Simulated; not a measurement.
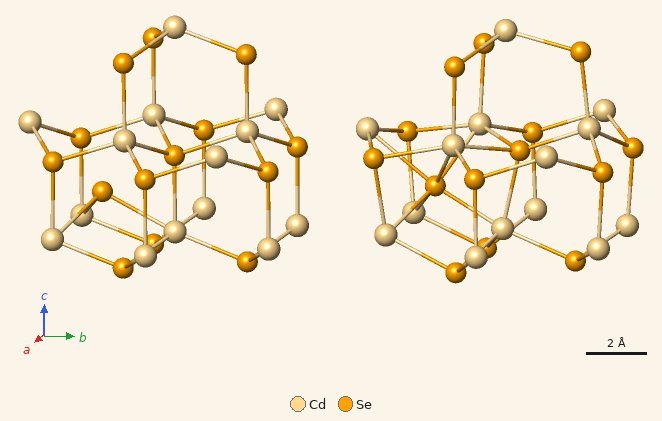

Two geometries of a defect cell of composition Cd$_{48}$Se$_{49}$ (cell charge −2), drawn at one scale. One is the start of a relaxation, the other its converged end. Style: ball-and-stick. Shown: the atoms within 5.8 Å of the atom that moves most (axes of the cell of the calculation (origin shifted)), slightly off an axis.

These are results of an electronic-structure code, DFT, PBEsol, PAW, plane waves, not measurements. Set-up: plane-wave cutoff 420 eV; k-point mesh 1 × 1 × 1; mesh shifted by (0.25, 0.25, 0.25); no spin polarisation; atoms relaxed in a fixed cell; force threshold 0.03 eV/Å; at most 80 steps.

Which geometry has the lower energy?

The right one is the relaxed one. The atoms of the start lie slightly off their symmetric places, so part of the fall in energy undoes that. Over 5 accepted moves (6 points after the start) the energy falls by 1.942 eV per cell of the calculation. Largest force component: 1.5 eV/Å at the start, 0.022 eV/Å at the end. The line search rejected the trial step at point 5 of the run. The largest move is that of a Se atom, 0.52 Å along [0 3 1]. By element the largest moves are Se 0.52 Å, Cd 0.39 Å. The cell stays as it was. Among the contacts that change: Cd–Se 3.392 → 2.845 Å, Cd–Se 3.308 → 2.855 Å, Se–Se 2.807 → 3.206 Å, Cd–Se 3.366 → 2.974 Å. Bond angles that change, for instance: Se–Cd–Se 107.8° → 140.2°, Se–Cd–Se 110.2° → 140.0°, Cd–Se–Cd 109.8° → 91.1°.

Limits of the set-up: the cell is charged, on a uniform background, and energies carry no finite-size correction.

The PBEsol relaxation behind this (97 atoms in its input) took 13 s (wall time) on one NVIDIA GB200 GPU, with 8 threads of Arm Neoverse V2. The command was `dft run in.yaml --threads 8 --pin off --max-ram 118750MiB --runs-dir r --events-out ev --progress --plain --backend cuda --devices 0, --max-vram 170GiB`. The host was shared, and the program was a development build.
